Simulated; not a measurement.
# Band gap of SiGeH2 (chair-type functionalised monolayer) from density functionals to GW, part 2 of 2

Wanted: a ladder of band gaps for SiGeH2 (chair-type functionalised monolayer), cheapest first.

Density functionals, hybrids and G0W0, plane waves, PAW. Known limits of the many-body steps: not at the basis limit; coarse mesh for a sheet; no spin-orbit coupling.

So far. Step 4 (HSE06 on the 3×3×1 mesh): The gap stands +0.88 eV against PBE. Step 5 (PBE0 on the 3×3×1 mesh): The gap stands +1.61 eV against PBE.

In doubt: masses and optical values from hybrid runs of this build are listed as unsure (step 7), which bears on the screening that GW takes from such a start.

## 6. G0W0@PBE, 6×6×1 mesh, 813 empty bands, screening to 90 eV, PAW set soft_1 files

G0W0 replaces the xc potential by the self-energy, built once from these orbitals. Only a window of levels is corrected, while the sums run over the empty bands that the input names. This step takes PAW set soft_1 files.

This step: G0W0 on PBE, plane waves, PAW; PAW set soft_1.

input.yaml reads:

```yaml
crystal:
  lattice:
    - [3.9728191049, 0.0, 0.0]
    - [-1.9864095525, 3.4405622695, 0.0]
    - [0.0, 0.0, 30.7]
  atoms:
    - { symbol: Si, position: [0.3333333333, 0.6666666667, 0.5125844937] }
    - { symbol: Ge, position: [0.6666666667, 0.3333333333, 0.4890252892] }
    - { symbol: H, position: [0.3333333333, 0.6666666667, 0.5614593608] }
    - { symbol: H, position: [0.6666666667, 0.3333333333, 0.4385406392] }
  periodic: [true, true, false]
kpoints:
  mp_grid: { grid: [6, 6, 1] }
hamiltonian:
  xc: pbe
  pseudopotentials: { kind: paw, paw: { folder: soft_1 } }
scf:
  occupations: { method: fixed }
  convergence: { dr2_threshold: 1.0e-10 }
gw:
  n_empty_bands: 813
  ecut_chi: 90.0
  qp_bands: [v2, c2]
  qp_kpoints: band_edges
  screening: { model: contour_deformation }
```

Command:

```sh
$ dft run input.yaml --threads 4 --pin off --max-ram 17510MiB --backend cpu --events-out ev --progress --plain --runs-dir out
```

Numbers of over 12 decimals in the logs are rounded to 6 here.

What it wrote:

```text
[...]
Crystal: 4 atoms, lattice volume = 419.630 Å³
Basis set: ecut = 420 eV, 8251 PW (Γ)
Bands: 14, of which v1, the nominal top of the filled ones, is band 10 counted from 1 (9 counted from 0)
Symmetry: 6 space group operations
[...]
k-points: 7 of 36 (time reversal used)
[...]
1    12     -0.9057    -4.4556    -3.0338    -8.0541  0.7650    -0.3275    -0.3411  root
[...]
4     9     -7.6373   -16.0452     2.4736   -12.4143  0.7080    -8.8765    -8.7946  root
     4    10     -6.6040   -14.4900     1.3290   -12.3281  0.7170    -7.4716    -7.4369  root
     4    11     -1.1861    -6.0695    -3.5698   -10.1954  0.7418    -0.6160    -0.6299  root
     4    12     -1.0833    -6.5737    -3.6981   -10.8162  0.7303    -0.5254    -0.5388  root
[key lines of the parts left out:]
SCF converged after 11 iterations
Free energy (F): -4962.242318 eV
Fermi energy:    -5.052455 eV
```

The job ended after 3.6 min (4 threads of AMD EPYC 9R45, shared host; peak memory 11 GiB).

Numbers from this step:

```
bands summed                                 : 823
plane waves in the screening matrix          : 785
G0W0 gap on the mesh                         : 3.147 eV
k of the valence top                         : 0, 0, 0
k of the conduction bottom                   : 0, 0, 0
starting gap on the mesh                     : 1.795 eV
least direct G0W0 gap on the computed points : 3.147 eV
```

The gap on the mesh goes from 1.79 eV to 3.15 eV, a correction of +1.35 eV. Between the two edge states, bare exchange in place of the xc potential would open the gap by 5.40 eV, and correlation takes back 4.05 eV.

## 7. G0W0@HSE06, 6×6×1 mesh, 378 empty bands, screening to 54 eV, PAW set soft_1 files

One-shot GW remembers its start. Another functional's orbitals and levels show by how much. Bands and cutoff are not those of the step before, so part of the change comes from them.

This step: G0W0 on HSE06, plane waves, PAW; PAW set soft_1.

input.yaml: that of step 6 with these lines changed.

```diff
@@ -14,3 +14,3 @@
 hamiltonian:
-  xc: pbe
+  xc: hse06
   pseudopotentials: { kind: paw, paw: { folder: soft_1 } }
@@ -18,6 +18,5 @@
   occupations: { method: fixed }
-  convergence: { dr2_threshold: 1.0e-10 }
 gw:
-  n_empty_bands: 813
-  ecut_chi: 90.0
+  n_empty_bands: 378
+  ecut_chi: 54.0
   qp_bands: [v2, c2]
```

What it wrote:

```text
[...]
Crystal: 4 atoms, lattice volume = 419.630 Å³
Basis set: ecut = 420 eV, 8251 PW (Γ)
Bands: 14, of which v1, the nominal top of the filled ones, is band 10 counted from 1 (9 counted from 0)
Symmetry: 6 space group operations
[...]
k-points: 7 of 36 (time reversal used)
[...]
1    11     -1.9852    -7.3285    -3.0615   -11.0401  0.7839    -1.3255    -1.3352  root
     1    12     -0.5624    -3.5004    -2.3424    -6.3669  0.8261    -0.0323    -0.0383  root
[...]
4     9     -8.4198   -16.1098     2.2381   -13.2088  0.7589    -9.0944    -9.0826  root
     4    10     -7.1335   -14.5598     1.2897   -12.8468  0.7642    -7.5609    -7.5567  root
     4    11     -0.8090    -5.0986    -2.9079    -8.5693  0.7997    -0.2387    -0.2463  root
     4    12     -0.6777    -6.7466    -3.3602   -10.7433  0.7717    -0.0301    -0.0412  root
[key lines of the parts left out:]
Free energy (F): -4963.694978 eV
Fermi energy:    -5.467610 eV
```

It took 2.6 min on 4 threads; peak memory 2.8 GiB; 9.9 min of CPU time.

This step gave:

- bands summed: 388
- plane waves in the screening matrix: 403
- G0W0 gap on the mesh: 3.658 eV
- k of the valence top: 0, 0, 0
- k of the conduction bottom: 0, 0, 0
- starting gap on the mesh: 2.561 eV
- least direct G0W0 gap on the computed points: 3.658 eV

Against the run with 6×6×1 mesh, 813 empty bands, screening to 90 eV, PAW set soft_1 files on PBE, the gap moves by +0.51 eV, while the start moved by +0.77 eV.

## 8. All levels together

Times are wall times on 4 threads of AMD EPYC 9R45, shared host, good to a factor of about two. G0W0 rows are gaps on the mesh, lowered by the amount that the mesh misses the start's edges, a rough step that assumes the same correction there, and left as they are where G0W0 moved an edge; those marked * are gaps on the mesh alone. Each GW time includes its own self-consistent start, and the row with a band path holds that path's cost.

| level | mesh | empty bands, cutoff | gap (eV) | least direct gap (eV) | time |
| --- | --- | --- | --- | --- | --- |
| PBE | 6×6×1 | - | 1.79 | 1.79 | 1.5 s |
| PBE+SOC | 6×6×1 | - | 1.74 | 1.74 | 7.2 s |
| HSE06 | 3×3×1 | - | 2.68 | 2.68 | 7.1 s |
| PBE0 | 3×3×1 | - | 3.40 | 3.40 | 7 s |
| G0W0@PBE | 6×6×1 | 813, 90 eV | 3.15 | - | 3.6 min |
| G0W0@HSE06* | 6×6×1 | 378, 54 eV | 3.66 | - | 2.6 min |

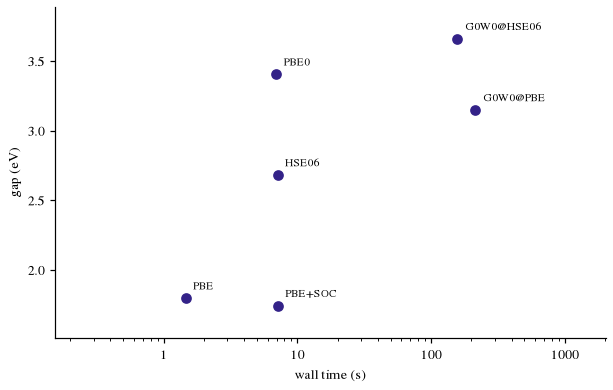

Gap against wall time for each level.

## 9. Results

| Quantity | Value |
| --- | --- |
| PBE | 1.79 eV |
| PBE+SOC | 1.74 eV |
| HSE06 | 2.68 eV |
| PBE0 | 3.40 eV |
| G0W0@PBE | 3.15 eV (823 bands) |
| G0W0@HSE06 | 3.66 eV (388 bands, on the mesh alone) |
| how G0W0 is read | gap on the mesh, lowered by the amount that the mesh misses the start's edges, a rough step that assumes the same correction there |
| known limits | not at the basis limit; coarse mesh for a sheet; no spin-orbit coupling |

**Reading.** No functional comes within 0.25 eV of G0W0@PBE. Of the functionals, PBE0 lies nearest G0W0@PBE (+0.26 eV), at 0.032 times its time. The G0W0 values span 0.51 eV over their starting points, which themselves span 0.77 eV; the highest and lowest are at different counts of bands, so the spread is not like for like. PBE0 lies 0.72 eV above HSE06, from the long-range exchange that HSE06 screens away. Spin-orbit coupling changes the PBE gap by −0.05 eV; only rows marked SOC hold it. The G0W0 rows differ in bands and cutoff, so their differences hold a basis part of either sign. Bands and cutoff are finite, so the gap is not at the basis limit. The miss can reach some tenths of an eV and take either sign; the mesh is an error of its own. The mesh in the plane is coarse for a sheet; gap and any exciton binding can still move on denser ones.

[Paths, hosts, dates, memory and timing lines, banners, echoed tables and standing remarks are left out of the program output.]

[Logs are printed without paths, hosts, clocks, repeated set-up lines and the standing remarks that a program may print on its own settings, such as how far it seeks lower states.]

[Runs of the session that timed out or met a known fault of the program may be left out.]

[Cells called generated may have been cut or substituted from an entry of the Crystallography Open Database or the Materials Project.]

[Hosts, paths, dates, database ids (printed as entryN), source tags and the programs' standing remarks are cut or masked in the printed files.]
